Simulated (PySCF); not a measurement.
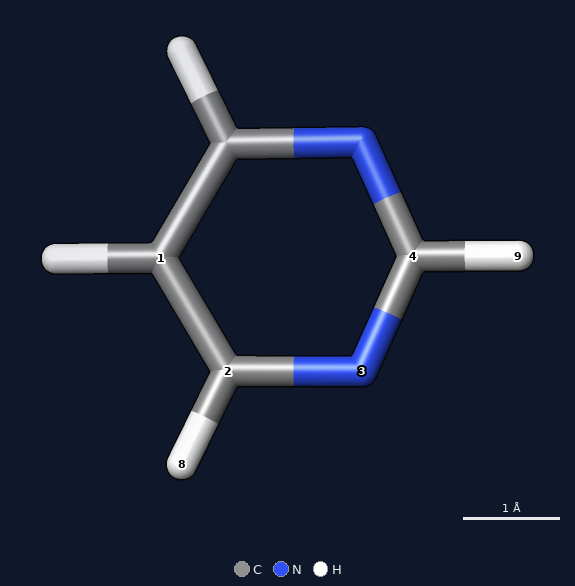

**Figure 1.** The starting structure (stick view, seen on its broad side; atoms are numbered from 1 in the order of the input). Bond lengths as drawn: C–C 1.38 Å, C–H 1.09 to 1.10 Å and C–N 1.32 to 1.40 Å.

# Geometry relaxation, with input and output: C4H4N2 (charge −1)

System: C4H4N2, charge −1, multiplicity 2.
Method: PBE0-D3(BJ)/ma-def2-SVP geometry optimisation, gas phase (PySCF 2.14.0).

## Output
```
step   0  E = -263.82669738  max force = 0.016929
step   1  E = -263.82793570  max force = 0.004033
step   2  E = -263.82795029  max force = 0.000629
step   3  E = -263.82795061  max force = 0.000031
optimisation converged
```

## Trajectory as extended XYZ (Å, eV, eV/Å), 4 frames, from step=0 to step=3
```
10
Properties=species:S:1:pos:R:3:forces:R:3 step=0 energy=-7179.09011
C    -1.1282    0.0718   -0.0095   -0.3435   0.0212  -0.0010
C    -0.5035   -1.1575   -0.0196    0.6838  -0.6024  -0.0076
N     0.8970   -1.2569   -0.0209   -0.7637  -0.3732   0.0005
C     1.5076   -0.0915   -0.0088    0.8705  -0.0475  -0.0026
N     1.0451    1.1400    0.0034   -0.7084   0.4636   0.0045
C    -0.3569    1.2148    0.0021    0.7583   0.5126   0.0055
H    -2.2163    0.1387   -0.0114   -0.2605   0.0170   0.0038
H    -1.0417   -2.1005   -0.0270   -0.2709  -0.2366  -0.0045
H     2.6051   -0.1586   -0.0094    0.2775  -0.0205   0.0008
H    -0.7738    2.2174    0.0114   -0.2431   0.2658   0.0007
10
Properties=species:S:1:pos:R:3:forces:R:3 step=1 energy=-7179.12380
C    -1.1290    0.0729   -0.0091    0.0221  -0.0003  -0.0006
C    -0.4984   -1.1693   -0.0201   -0.0516  -0.0190   0.0001
N     0.8930   -1.2614   -0.0200    0.0980   0.0375   0.0004
C     1.5276   -0.0928   -0.0086   -0.2074   0.0120   0.0001
N     1.0432    1.1453    0.0025    0.0940  -0.0493  -0.0012
C    -0.3487    1.2272    0.0020   -0.0503   0.0253   0.0011
H    -2.2247    0.1412   -0.0093    0.0132  -0.0006   0.0002
H    -1.0625   -2.1091   -0.0288    0.0207   0.0166   0.0000
H     2.6290   -0.1614   -0.0084    0.0424  -0.0028   0.0002
H    -0.7916    2.2299    0.0110    0.0188  -0.0193  -0.0003
10
Properties=species:S:1:pos:R:3:forces:R:3 step=2 energy=-7179.12420
C    -1.1278    0.0736   -0.0089   -0.0079   0.0005   0.0003
C    -0.4996   -1.1698   -0.0200   -0.0013   0.0111  -0.0003
N     0.8926   -1.2625   -0.0201   -0.0053   0.0002   0.0005
C     1.5238   -0.0937   -0.0090    0.0324  -0.0026  -0.0004
N     1.0445    1.1448    0.0021   -0.0049   0.0014   0.0002
C    -0.3482    1.2284    0.0022   -0.0016  -0.0119  -0.0004
H    -2.2232    0.1426   -0.0087    0.0031   0.0000   0.0000
H    -1.0634   -2.1089   -0.0288    0.0017  -0.0008   0.0000
H     2.6274   -0.1632   -0.0089   -0.0183   0.0010   0.0000
H    -0.7894    2.2309    0.0112    0.0022   0.0012   0.0001
10
Properties=species:S:1:pos:R:3:forces:R:3 step=3 energy=-7179.12421
C    -1.1282    0.0743   -0.0089    0.0010   0.0002   0.0000
C    -0.5004   -1.1692   -0.0200    0.0007  -0.0009   0.0001
N     0.8918   -1.2628   -0.0200   -0.0011   0.0003  -0.0001
C     1.5242   -0.0946   -0.0089   -0.0003  -0.0004   0.0001
N     1.0452    1.1440    0.0020   -0.0006   0.0006  -0.0002
C    -0.3476    1.2283    0.0021    0.0016  -0.0002   0.0001
H    -2.2234    0.1440   -0.0088   -0.0010   0.0003   0.0000
H    -1.0642   -2.1082   -0.0288   -0.0007  -0.0001   0.0000
H     2.6271   -0.1648   -0.0089    0.0007  -0.0003   0.0000
H    -0.7876    2.2313    0.0112   -0.0003   0.0004   0.0000
```

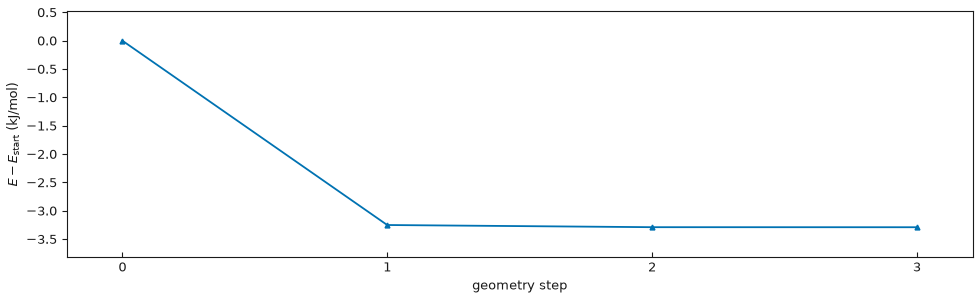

**Figure 2.** Progress of the relaxation, step by step (steps are counted from 0).

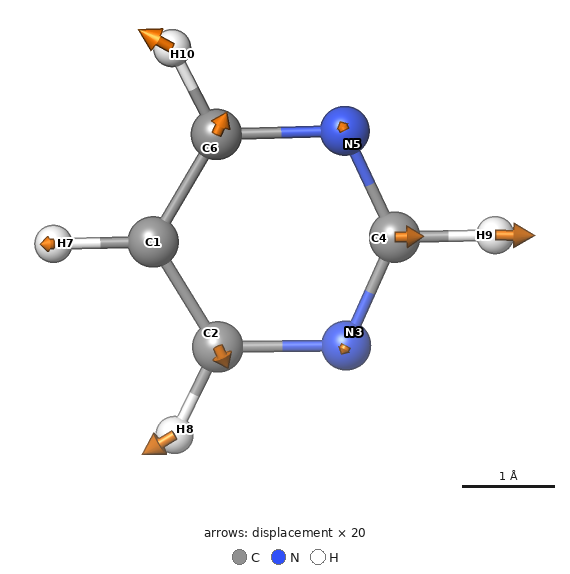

**Figure 3.** The starting structure with the displacements as orange arrows, magnified 20 times (ball-and-stick view, seen at a tilt). The two geometries are laid on each other by the best rigid fit. The energy falls by 3.29 kJ/mol in 3 geometry steps. Largest force component: 0.87 eV/Å at the start, 0.0016 eV/Å at the end. The largest moves after the best rigid fit, 0.022 Å, are those of H9 and H10. By element the largest moves are H 0.022 Å, C 0.016 Å, N 0.006 Å. Among the contacts that change: C1–C2 1.379 → 1.393 Å, C4–N5 1.316 → 1.328 Å, C2–N3 1.404 → 1.395 Å, C1–H7 1.090 → 1.097 Å. (Atoms are counted from 1 in the order of the input.)

This output came from the following input.

## Input
```
{"job": {"xc": "PBE0", "basis": "ma-def2-SVP", "d3": "d3bj", "grid": 1, "kind": "geom"}, "charge": -1, "multiplicity": 2}
C     -1.128166     0.071756    -0.009537
C     -0.503518    -1.157526    -0.019641
N      0.897042    -1.256886    -0.020900
C      1.507637    -0.091494    -0.008765
N      1.045078     1.139995     0.003408
C     -0.356890     1.214849     0.002051
H     -2.216271     0.138703    -0.011425
H     -1.041743    -2.100469    -0.027025
H      2.605108    -0.158635    -0.009358
H     -0.773749     2.217401     0.011384
```

The first line tells a small driver script what to run in PySCF; the rest is the geometry in Å.

Launch command:
```bash
OMP_NUM_THREADS=1 python <driver script> task.json out
```

## Key numbers

- outcome: converged
- total energy: −263.827951 hartree
- ⟨S²⟩: 0.767
- point group: C2v
- hardware: 1 CPU thread, shared host
- wall time: 27 s
- peak memory: 0.51 GiB

Hardware used: one thread of AMD EPYC 7B13. The machine was shared with other jobs.
